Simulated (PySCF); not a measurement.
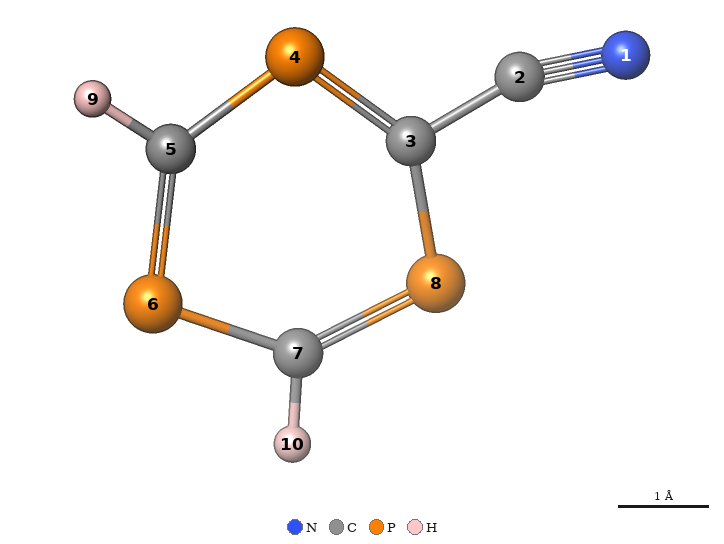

Orthographic view. Atoms fade into the background with distance from the viewer. Geometry: a distorted geometry made from a computed GFN2-xTB structure, not a minimum.

Write a MOL file (V2000) with the atoms in numerical order, bonds sorted by atom number with the orders drawn, and coordinates in the frame of the picture: x right, y up, z towards the viewer, origin at the mean position.

```
C4H2NP3
                    3D

 10 10  0  0  0  0  0  0  0  0999 V2000
    3.3000    1.5700   -0.0900 N   0  0  0  0  0  0  0  0  0  0  0  0
    2.1200    1.3300   -0.1700 C   0  0  0  0  0  0  0  0  0  0  0  0
    0.9100    0.6100   -0.0400 C   0  0  0  0  0  0  0  0  0  0  0  0
   -0.3800    1.5500    0.5300 P   0  0  0  0  0  0  0  0  0  0  0  0
   -1.7700    0.5300    0.4400 C   0  0  0  0  0  0  0  0  0  0  0  0
   -1.9700   -1.2000    0.0500 P   0  0  0  0  0  0  0  0  0  0  0  0
   -0.3500   -1.7500   -0.3200 C   0  0  0  0  0  0  0  0  0  0  0  0
    1.1900   -0.9700   -0.6000 P   0  0  0  0  0  0  0  0  0  0  0  0
   -2.6400    1.0800    0.7500 H   0  0  0  0  0  0  0  0  0  0  0  0
   -0.4100   -2.7600   -0.5500 H   0  0  0  0  0  0  0  0  0  0  0  0
  1  2  3  0
  2  3  1  0
  3  4  2  0
  3  8  1  0
  4  5  1  0
  5  6  2  0
  5  9  1  0
  6  7  1  0
  7  8  2  0
  7 10  1  0
M  END
```

The PBE0/pcSseg-1 NMR shielding run behind this (10 atoms in its input) took 26 s on one thread of Arm Neoverse V2, with a peak memory of 0.74 GiB. The host was shared, so the time is rough.
